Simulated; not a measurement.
BCl2H3OSi (SMILES [SiH3]OB(Cl)Cl)

The calculation's input:

```
crystal:
  periodic: [false, false, false]
  atoms:
    - {symbol: B, position_ang: [0.363616, 0.452106, -1.390887]}
    - {symbol: Cl, position_ang: [-1.136524, -0.244386, -2.022419]}
    - {symbol: Cl, position_ang: [1.456036, 1.262506, -2.497219]}
    - {symbol: O, position_ang: [0.663455, 0.364978, -0.095107]}
    - {symbol: Si, position_ang: [-0.156721, -0.334349, 1.211582]}
    - {symbol: H, position_ang: [-1.478835, 0.329378, 1.374504]}
    - {symbol: H, position_ang: [0.703128, -0.094528, 2.398455]}
    - {symbol: H, position_ang: [-0.321854, -1.792804, 0.965192]}
basis:
  gaussian: {orbitals: def2-TZVPD}
output: {forces: true, orbitals: {seedname: orbitals}}
hamiltonian: {xc: {name: PBE0}}
```

Run with:

```sh
dft run input.yaml --threads 2 --pin off --max-ram 5220MiB --events-out events.jsonl --progress --plain --runs-dir runs
```

Geometry: PBE0-D4/def2-SVP.

Level of theory: isolated molecule in a Gaussian basis; Kohn-Sham density functional theory, functional PBE0.

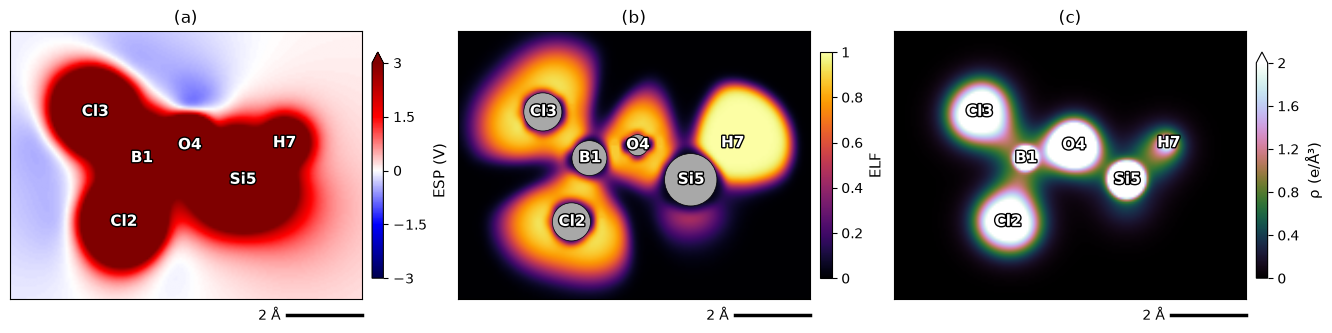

Figure 1. (a) molecular electrostatic potential; (b) ELF; (c) total electron density on the plane of atoms B1, O4 and Si5. Grey discs cover the atomic cores in the ELF map.

Question: Interpret the plot.

Answer: The plane passes through B, Cl, O, Si and H nuclei.
B–O (1.33 Å): ρ is about 2.3 e/Å³ halfway; the ELF peaks at about 0.90 between the atoms, as expected for a short, strongly polar bond.
Si–O (1.69 Å): the density is about 1 e/Å³ at the midpoint; the ELF peaks at about 0.85 between the atoms (a shared but strongly polarised pair).
B–Cl (1.75 Å): ρ is about 1.4 e/Å³ halfway; the ELF peaks at about 0.90 between the atoms, as expected for a shared but strongly polarised pair.
Si–H (1.49 Å): the density is about 0.83 e/Å³ at the midpoint; the ELF climbs to about 1 towards the hydrogen, as it does in any bond to H.
The ELF also peaks beside Cl2, Cl3 and O4, away from the bonds: lone-pair regions.
In this plane, outside the dense part of the molecule, the potential is most negative (−0.8 V) near O4.

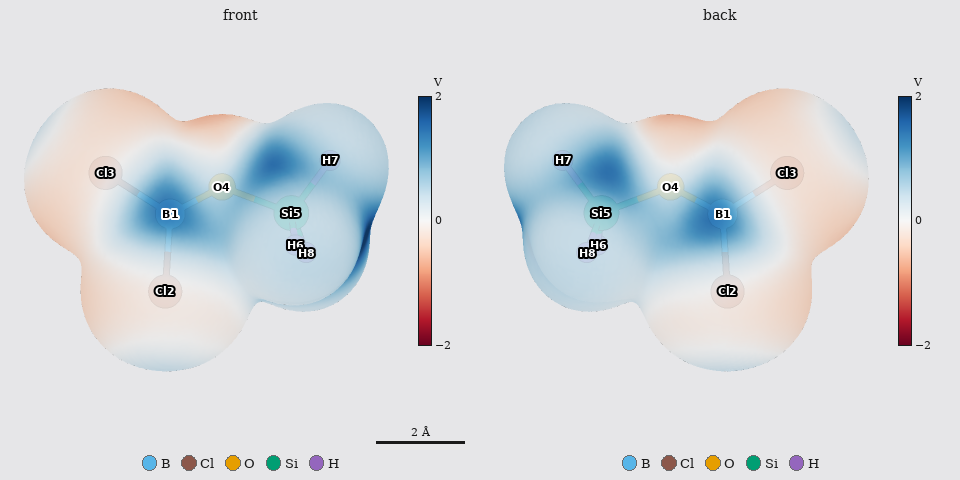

Figure 2. The electrostatic potential painted on the density surface at 0.002 e/bohr³, seen from the front and from behind; red is negative and blue positive.

Question: Which sites attract a positive test charge, and which a negative one?

Answer: A positive charge is drawn to the negative regions and a negative charge to the positive ones. The most negative region (about −0.6 V, or −14 kcal/mol for a unit charge) lies over O4, the most positive (about +1.8 V, or +42 kcal/mol for a unit charge) over Si5. Cl2 shows a σ-hole: about +0.4 V, or +9 kcal/mol for a unit charge at the tip opposite its bond, against about 0.0 V on its flanks. Cl3 shows a σ-hole: about +0.3 V, or +7 kcal/mol for a unit charge at the tip opposite its bond, against about −0.3 V, or −7 kcal/mol for a unit charge on its flanks.

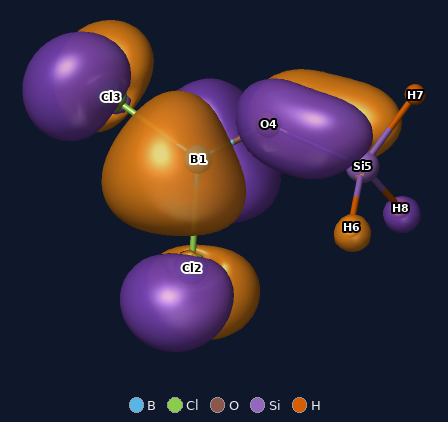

Figure 3. The LUMO at ±0.08 Å⁻³ᐟ² (orange and purple are the two phases), seen at a tilt.

Question: Describe this orbital and give its energy.

Answer: By Hirshfeld shares it lies mainly on B1 (about 45 %), Cl3 (about 20 %), Cl2 (about 20 %), O4 (about 10 %) and Si5 (about 5 %). Its energy is −0.67 eV.

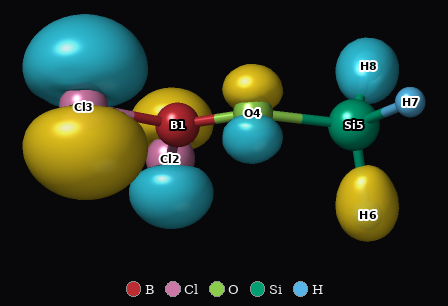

Figure 4. The HOMO−1 at ±0.15 Å⁻³ᐟ² (yellow and cyan are the two phases), seen from one side.

Question: What is the character of this orbital?

Answer: By Hirshfeld shares it lies mainly on Cl3 (about 60 %), Cl2 (about 15 %), O4 (about 5 %) and Si5 (about 5 %). Its energy is −9.45 eV.

Cost: the run behind this (8 atoms in its input) took 11 s (wall time) on 2 threads of Intel Xeon Platinum 8259CL (Skylake/Cascade Lake). The host was shared, so the time is rough. The program was a development build.
